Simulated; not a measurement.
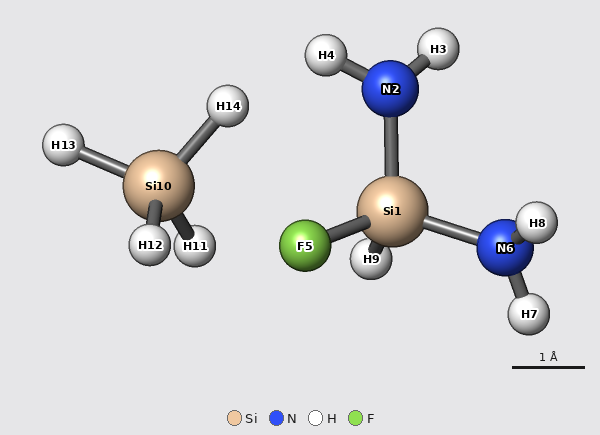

**Figure 1.** The structure as given in the input (ball-and-stick view, seen at an oblique angle; atoms are numbered from 1 in the order of the input). Bond lengths as drawn: F–Si 1.65 Å, H–N 1.02 Å, H–Si 1.50 Å and N–Si 1.72 to 1.73 Å.

Si$_{2}$N$_{2}$H$_{9}$F: nudged elastic band (part 1 of 2)

System: Si$_{2}$N$_{2}$H$_{9}$F.
Method: RKS PBE-D4/def2-SVP.

One setting was made poor on purpose. It belongs to a series of runs on one base structure; here: band between the two ends. Figures and captions count atoms from 1; the log counts them from 0 in places.

Input:
```yaml
crystal:
  periodic: [false, false, false]
  atoms:
    - { symbol: Si, position_ang: [-0.1293, 0.50343, 0.166278] }
    - { symbol: "N", position_ang: [-0.111589, 0.930571, 1.83955] }
    - { symbol: H, position_ang: [-0.980259, 0.912944, 2.376884] }
    - { symbol: H, position_ang: [0.684096, 0.642732, 2.412742] }
    - { symbol: F, position_ang: [1.447373, 0.670211, -0.286051] }
    - { symbol: "N", position_ang: [-1.264475, 1.536482, -0.604193] }
    - { symbol: H, position_ang: [-1.63359, 1.309185, -1.529162] }
    - { symbol: H, position_ang: [-1.240058, 2.545213, -0.439775] }
    - { symbol: H, position_ang: [-0.491255, -0.892123, -0.259218] }
    - { symbol: Si, position_ang: [1.637011, -2.843829, 1.259075] }
    - { symbol: H, position_ang: [0.671873, -3.73139, 0.525223] }
    - { symbol: H, position_ang: [2.400523, -1.996759, 0.284321] }
    - { symbol: H, position_ang: [2.589459, -3.695548, 2.05239] }
    - { symbol: H, position_ang: [0.870493, -1.950417, 2.196037] }
basis:
  gaussian: { orbitals: def2-SVP }
hamiltonian:
  xc: pbe
  dispersion: d4
neb:
  order_check: false
  images: 2
  f_tol: 0.03
  max_iterations: 60
  climbing: true
  final_atoms:
    - { symbol: Si, position_ang: [-0.07182899, -0.39384066, -0.51085406] }
    - { symbol: "N", position_ang: [-0.39972586, -0.50349129, 2.42619731] }
    - { symbol: H, position_ang: [-1.38111339, -0.68611445, 2.67202274] }
    - { symbol: H, position_ang: [-0.34255097, 0.47842094, 2.10907656] }
    - { symbol: F, position_ang: [0.11617376, -0.53822828, -2.15218279] }
    - { symbol: "N", position_ang: [0.13182852, 1.27243211, 0.00221412] }
    - { symbol: H, position_ang: [-0.51536144, 1.95797879, -0.40227579] }
    - { symbol: H, position_ang: [1.08312113, 1.65409972, -0.03181327] }
    - { symbol: H, position_ang: [-1.51377213, -0.73680566, -0.26463711] }
    - { symbol: Si, position_ang: [1.50810248, -1.7592853, 0.55509567] }
    - { symbol: H, position_ang: [0.8749947, -2.9667752, 1.18763628] }
    - { symbol: H, position_ang: [2.50724976, -2.26805778, -0.46344033] }
    - { symbol: H, position_ang: [2.3076242, -0.9862102, 1.57261821] }
    - { symbol: H, position_ang: [0.14556022, -0.58342075, 3.29444346] }
  initial_path:
    images:
      - { positions_ang: [[-0.1293, 0.50343, 0.166278], [-0.111589, 0.930571, 1.83955], [-0.980259, 0.912944, 2.376884], [0.684096, 0.642732, 2.412742], [1.447373, 0.670211, -0.286051], [-1.264475, 1.536482, -0.604193], [-1.63359, 1.309185, -1.529162], [-1.240058, 2.545213, -0.439775], [-0.491255, -0.892123, -0.259218], [1.637011, -2.843829, 1.259075], [0.671873, -3.73139, 0.525223], [2.400523, -1.996759, 0.284321], [2.589459, -3.695548, 2.05239], [0.870493, -1.950417, 2.196037]] }
      - { positions_ang: [[-0.04231067, 0.1638014, 0.0526697], [-0.05248494, 0.30811332, 2.05700307], [-0.92768131, 0.11265823, 2.58321393], [0.79052936, 0.40268995, 2.60758993], [1.48658472, 0.23466507, -0.43999756], [-1.00314783, 1.48855633, -0.61602864], [-1.80345421, 1.36510084, -1.12029392], [-0.65720706, 2.44392501, -0.6052978], [-0.60524633, -1.10320294, -0.41716104], [1.43822377, -2.26880276, 0.95837176], [0.5843305, -3.37499346, 0.62744977], [2.50227806, -2.07212669, 0.0999319], [1.99571165, -2.42063988, 2.1568263], [0.74417629, -1.33904244, 2.04982359]] }
      - { positions_ang: [[-0.02315366, -0.13528882, -0.17304098], [-0.14853056, -0.16990744, 2.25255217], [-1.06129944, -0.42036125, 2.68159351], [0.4483137, 0.34791959, 2.50636812], [1.04285164, -0.16814802, -1.06204149], [-0.53771333, 1.4005397, -0.41389293], [-1.43071135, 1.58136544, -0.74466518], [0.11718598, 2.14688725, -0.46931056], [-0.94608537, -1.05143049, -0.41896741], [1.39525427, -1.90728819, 0.72371198], [0.65203773, -3.12012186, 0.84825419], [2.53785365, -2.16255961, -0.14932188], [1.90176672, -1.51752728, 1.99690237], [0.50253202, -0.88337702, 2.41595908]] }
      - { positions_ang: [[-0.07182899, -0.39384066, -0.51085406], [-0.39972586, -0.50349129, 2.42619731], [-1.38111339, -0.68611445, 2.67202274], [-0.34255097, 0.47842094, 2.10907656], [0.11617376, -0.53822828, -2.15218279], [0.13182852, 1.27243211, 0.00221412], [-0.51536144, 1.95797879, -0.40227579], [1.08312113, 1.65409972, -0.03181327], [-1.51377213, -0.73680566, -0.26463711], [1.50810248, -1.7592853, 0.55509567], [0.8749947, -2.9667752, 1.18763628], [2.50724976, -2.26805778, -0.46344033], [2.3076242, -0.9862102, 1.57261821], [0.14556022, -0.58342075, 3.29444346]] }
```

Hardware: 4 threads of Arm Neoverse V2, 24 GiB of memory available, shared host.

Run as:
```bash
dft run input.yaml --threads 4 --pin off --max-ram 5120MiB --backend cpu --events-out ev --progress --plain --runs-dir out
```

What the program printed:
```
Engine: dft, aarch64-unknown-linux-gnu
Functional definition: PBE
  parameter kappa = 0.804
  parameter beta = 0.06672455060314922
  exchange = pbe_x(kappa = kappa, mu = beta*pi^2/3)
  correlation = pbe_c(beta = beta)
1406 factors; their error is unknown
mean field evaluation 1: about -21562.8068 eV, gradient 8.6e1 eV
mean field evaluation 2: about -21523.0511 eV, gradient 1.5e2 eV
mean field evaluation 4: about -21577.0233 eV, gradient 1.3e1 eV
mean field evaluation 8: about -21577.2937 eV, gradient 1.6e-1 eV
mean field evaluation 16: about -21577.1946 eV, gradient 1.4e-4 eV
mean field -21577.19461685 eV, -792.9472766214 hartree, gradient 3.8e-5 eV, S^2 0.000000; 0 other end points of the search recorded, 0 dependent functions left out
the calculation of the forces begins
reference -21577.19466141 eV, -792.9472782589 hartree; 30, 30 occupied and 93, 93 virtual orbitals, 1406 factors
1406 factors; their error is unknown
mean field evaluation 32: about -21576.7783 eV, gradient 4.1e-3 eV
mean field -21576.77831960 eV, -792.9319779798 hartree, gradient 2.6e-5 eV, S^2 0.000000; 0 other end points of the search recorded, 0 dependent functions left out
[... from here on the field's lines of each further geometry are left out, up to the last ...]
NEB iter   1: max|band force component| = 1.457e1 eV/Å  barrier→ = 7.1528 eV  barrier← = 6.7766 eV  Δτ_max = 0.1982 Å  (114 SCF iters)
NEB iter   2: max|band force component| = 7.648e0 eV/Å  barrier→ = 3.0847 eV  barrier← = 2.7085 eV  Δτ_max = 0.1998 Å  (72 SCF iters)
NEB iter   3: max|band force component| = 3.497e0 eV/Å  barrier→ = 1.7084 eV  barrier← = 1.3322 eV  Δτ_max = 0.1977 Å  (69 SCF iters)
NEB iter   4: max|band force component| = 8.835e-1 eV/Å  barrier→ = 1.3697 eV  barrier← = 0.9935 eV  Δτ_max = 0.1986 Å  (63 SCF iters)
NEB iter   5: max|band force component| = 6.039e-1 eV/Å  barrier→ = 1.1642 eV  barrier← = 0.7880 eV  Δτ_max = 0.1953 Å  (55 SCF iters)
NEB iter   6: max|band force component| = 4.721e-1 eV/Å  barrier→ = 1.0528 eV  barrier← = 0.6765 eV  CI = image 2  Δτ_max = 0.1985 Å  (55 SCF iters)
NEB iter   7: max|band force component| = 9.516e-1 eV/Å  barrier→ = 1.1222 eV  barrier← = 0.7460 eV  CI = image 2  Δτ_max = 0.1010 Å  (56 SCF iters)
NEB iter   8: max|band force component| = 1.328e0 eV/Å  barrier→ = 1.2052 eV  barrier← = 0.8289 eV  CI = image 2  Δτ_max = 0.1974 Å  (55 SCF iters)
NEB iter   9: max|band force component| = 2.021e0 eV/Å  barrier→ = 1.4435 eV  barrier← = 1.0673 eV  CI = image 2  Δτ_max = 0.2000 Å  (58 SCF iters)
NEB iter  10: max|band force component| = 2.826e0 eV/Å  barrier→ = 1.8307 eV  barrier← = 1.4545 eV  CI = image 2  Δτ_max = 0.2000 Å  (63 SCF iters)
NEB iter  11: max|band force component| = 2.847e0 eV/Å  barrier→ = 2.0715 eV  barrier← = 1.6953 eV  CI = image 2  Δτ_max = 0.2000 Å  (58 SCF iters)
NEB iter  12: max|band force component| = 2.907e0 eV/Å  barrier→ = 2.1829 eV  barrier← = 1.8067 eV  CI = image 2  Δτ_max = 0.1991 Å  (58 SCF iters)
NEB iter  13: max|band force component| = 2.728e0 eV/Å  barrier→ = 2.1990 eV  barrier← = 1.8228 eV  CI = image 2  Δτ_max = 0.2000 Å  (56 SCF iters)
NEB iter  14: max|band force component| = 2.529e0 eV/Å  barrier→ = 2.1615 eV  barrier← = 1.7853 eV  CI = image 2  Δτ_max = 0.2000 Å  (58 SCF iters)
NEB iter  15: max|band force component| = 2.331e0 eV/Å  barrier→ = 2.0899 eV  barrier← = 1.7137 eV  CI = image 2  Δτ_max = 0.2000 Å  (58 SCF iters)
NEB iter  16: max|band force component| = 2.097e0 eV/Å  barrier→ = 2.0530 eV  barrier← = 1.6768 eV  CI = image 2  Δτ_max = 0.1993 Å  (58 SCF iters)
NEB iter  17: max|band force component| = 2.061e0 eV/Å  barrier→ = 2.0616 eV  barrier← = 1.6854 eV  CI = image 2  Δτ_max = 0.1990 Å  (58 SCF iters)
NEB iter  18: max|band force component| = 2.203e0 eV/Å  barrier→ = 1.9268 eV  barrier← = 1.5506 eV  CI = image 2  Δτ_max = 0.2000 Å  (57 SCF iters)
NEB iter  19: max|band force component| = 1.861e0 eV/Å  barrier→ = 1.6584 eV  barrier← = 1.2822 eV  CI = image 2  Δτ_max = 0.1974 Å  (57 SCF iters)
NEB iter  20: max|band force component| = 1.283e0 eV/Å  barrier→ = 1.3822 eV  barrier← = 1.0060 eV  CI = image 2  Δτ_max = 0.1974 Å  (57 SCF iters)
NEB iter  21: max|band force component| = 9.681e-1 eV/Å  barrier→ = 1.1565 eV  barrier← = 0.7803 eV  CI = image 2  Δτ_max = 0.1988 Å  (57 SCF iters)
NEB iter  22: max|band force component| = 8.655e-1 eV/Å  barrier→ = 1.2210 eV  barrier← = 0.8448 eV  CI = image 2  Δτ_max = 0.1972 Å  (56 SCF iters)
NEB iter  23: max|band force component| = 1.157e0 eV/Å  barrier→ = 1.0908 eV  barrier← = 0.7146 eV  CI = image 2  Δτ_max = 0.1986 Å  (56 SCF iters)
NEB iter  24: max|band force component| = 1.218e0 eV/Å  barrier→ = 0.9739 eV  barrier← = 0.5977 eV  CI = image 2  Δτ_max = 0.1993 Å  (56 SCF iters)
NEB iter  25: max|band force component| = 1.012e0 eV/Å  barrier→ = 0.9125 eV  barrier← = 0.5363 eV  CI = image 2  Δτ_max = 0.1997 Å  (55 SCF iters)
NEB iter  26: max|band force component| = 8.556e-1 eV/Å  barrier→ = 0.8798 eV  barrier← = 0.5036 eV  CI = image 2  Δτ_max = 0.1994 Å  (57 SCF iters)
NEB iter  27: max|band force component| = 7.156e-1 eV/Å  barrier→ = 0.8747 eV  barrier← = 0.4984 eV  CI = image 2  Δτ_max = 0.1998 Å  (57 SCF iters)
NEB iter  28: max|band force component| = 6.331e-1 eV/Å  barrier→ = 0.8690 eV  barrier← = 0.4928 eV  CI = image 2  Δτ_max = 0.1992 Å  (54 SCF iters)
NEB iter  29: max|band force component| = 4.097e-1 eV/Å  barrier→ = 0.8764 eV  barrier← = 0.5002 eV  CI = image 2  Δτ_max = 0.1993 Å  (55 SCF iters)
NEB iter  30: max|band force component| = 6.863e-1 eV/Å  barrier→ = 0.8537 eV  barrier← = 0.4775 eV  CI = image 2  Δτ_max = 0.1001 Å  (56 SCF iters)
NEB iter  31: max|band force component| = 5.427e-1 eV/Å  barrier→ = 0.8330 eV  barrier← = 0.4568 eV  CI = image 2  Δτ_max = 0.2000 Å  (57 SCF iters)
NEB iter  32: max|band force component| = 4.944e-1 eV/Å  barrier→ = 0.7941 eV  barrier← = 0.4179 eV  CI = image 2  Δτ_max = 0.2000 Å  (62 SCF iters)
NEB iter  33: max|band force component| = 4.205e-1 eV/Å  barrier→ = 0.8257 eV  barrier← = 0.4495 eV  CI = image 2  Δτ_max = 0.2000 Å  (54 SCF iters)
NEB iter  34: max|band force component| = 3.548e-1 eV/Å  barrier→ = 0.7672 eV  barrier← = 0.3910 eV  CI = image 2  Δτ_max = 0.2000 Å  (54 SCF iters)
NEB iter  35: max|band force component| = 3.909e-1 eV/Å  barrier→ = 0.8109 eV  barrier← = 0.4347 eV  CI = image 2  Δτ_max = 0.1747 Å  (53 SCF iters)
NEB iter  36: max|band force component| = 2.899e-1 eV/Å  barrier→ = 0.7721 eV  barrier← = 0.3959 eV  CI = image 2  Δτ_max = 0.1236 Å  (53 SCF iters)
NEB iter  37: max|band force component| = 1.250e-1 eV/Å  barrier→ = 0.7566 eV  barrier← = 0.3803 eV  CI = image 2  Δτ_max = 0.2000 Å  (57 SCF iters)
NEB iter  38: max|band force component| = 5.108e-1 eV/Å  barrier→ = 0.7971 eV  barrier← = 0.4209 eV  CI = image 2  Δτ_max = 0.0992 Å  (53 SCF iters)
NEB iter  39: max|band force component| = 3.620e-1 eV/Å  barrier→ = 0.7723 eV  barrier← = 0.3961 eV  CI = image 2  Δτ_max = 0.1927 Å  (58 SCF iters)
NEB iter  40: max|band force component| = 3.230e-1 eV/Å  barrier→ = 0.7601 eV  barrier← = 0.3839 eV  CI = image 2  Δτ_max = 0.0970 Å  (55 SCF iters)
NEB iter  41: max|band force component| = 2.683e-1 eV/Å  barrier→ = 0.7746 eV  barrier← = 0.3984 eV  CI = image 2  Δτ_max = 0.1935 Å  (57 SCF iters)
NEB iter  42: max|band force component| = 2.606e-1 eV/Å  barrier→ = 0.7924 eV  barrier← = 0.4162 eV  CI = image 2  Δτ_max = 0.0961 Å  (53 SCF iters)
NEB iter  43: max|band force component| = 2.303e-1 eV/Å  barrier→ = 0.7813 eV  barrier← = 0.4051 eV  CI = image 2  Δτ_max = 0.1717 Å  (57 SCF iters)
NEB iter  44: max|band force component| = 1.731e-1 eV/Å  barrier→ = 0.7593 eV  barrier← = 0.3831 eV  CI = image 2  Δτ_max = 0.1943 Å  (53 SCF iters)
```

Cost: the PBE-D4/def2-SVP path search behind this (14 atoms in its input) took 2.3 min (wall time) on 4 threads of Arm Neoverse V2. The machine was shared, so the time is rough. The program was a development build.
